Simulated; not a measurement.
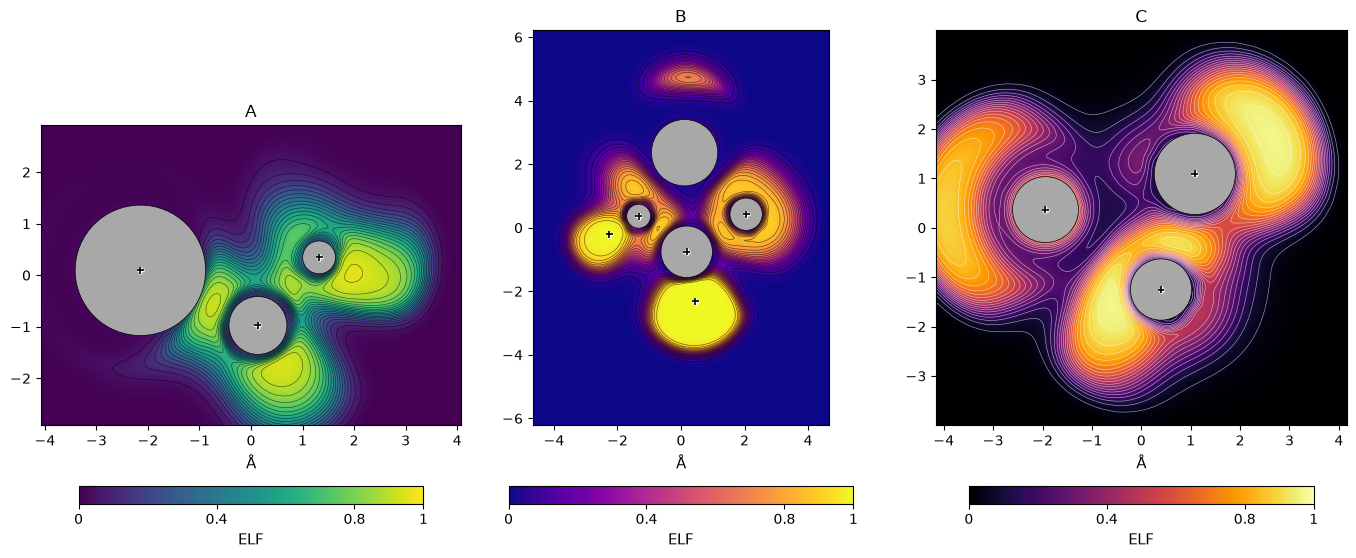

The electron localisation function of 3 systems, each on a plane through atoms (crosses mark nuclei in the plane; grey discs cover the cores).

Computed with an electronic-structure code, isolated molecule in a Gaussian basis; Kohn-Sham density functional theory, functional PBE0.

System 1: CH5AlBCaCl, the plane of atoms C1, Al2 and H10. Geometry: r2SCAN-D4/def2-SVP.

```xyz
10

C    -0.4486   -0.3814   -1.3733
Al   -2.2398   -0.5472   -1.9261
B    -0.2742   -0.1634    0.0909
Ca   -0.7095    2.1774   -1.2079
Cl   -3.3527    1.3477   -1.6191
H    -0.8840    0.7665    0.6623
H     0.4931   -0.7538    0.8176
H     0.1808   -1.1861   -1.7911
H     0.2673    3.8927   -1.5799
H    -3.1144   -1.6550   -2.6227
```

System 2: GeH4InP, the plane of atoms Ge1, P3 and In2. Geometry: PBE0-D3(BJ)/def2-SVP; core potentials replace the inner electrons of In.

```xyz
7

Ge   -0.9563   -0.6601    0.7355
In   -0.9803   -0.9542   -2.3591
P    -0.3246    1.2334   -0.6640
H    -2.1781   -0.9060   -0.3550
H    -0.0559   -1.5788   -0.3075
H    -1.1413    2.2720   -0.1461
H     0.9194    1.6184   -0.1000
```

System 3: H2NNaS (SMILES N[S][Na]), the plane of atoms N1, S3 and Na2. Geometry: B3LYP-D3(BJ)/def2-SVP.

```yaml
atoms:
  - { symbol: N, position_ang: [-1.8609, 0.9440, -0.1486] }
  - { symbol: Na, position_ang: [1.2931, 1.6855, 1.1128] }
  - { symbol: S, position_ang: [-0.2086, 0.3459, -0.4031] }
  - { symbol: H, position_ang: [-2.1474, 0.8250, 0.8226] }
  - { symbol: H, position_ang: [-1.9297, 1.9358, -0.3745] }
```

**Match each panel to its system.**

Panel A is system 3, H2NNaS: the plane holds N, Na and S. S–N (1.78 Å): the ELF peaks at about 0.85 between the atoms; a shared electron pair. Panel B is system 1, CH5AlBCaCl: the plane holds C, Al, Cl and H. C–Al (1.88 Å): the ELF peaks at about 0.90 in the valence shell of C, 0.7 Å from its nucleus, and is about 0.75 at the midpoint. Panel C is system 2, GeH4InP: the plane holds Ge, In and P. Ge–P (2.44 Å): the ELF peaks at about 0.90 between the atoms; a covalent bond.

Time and hardware: 3 timed runs behind this (inputs of 5 to 10 atoms) took 4.2 to 14 s of wall time each, on 1 to 2 threads of Arm Neoverse V1 or Arm Neoverse V2. Launch command of the longest: `dft run input.yaml --threads 2 --pin off --max-ram 4350MiB --events-out events.jsonl --progress --plain --runs-dir runs`. The hosts were shared, so the times are rough. The program was a development build.
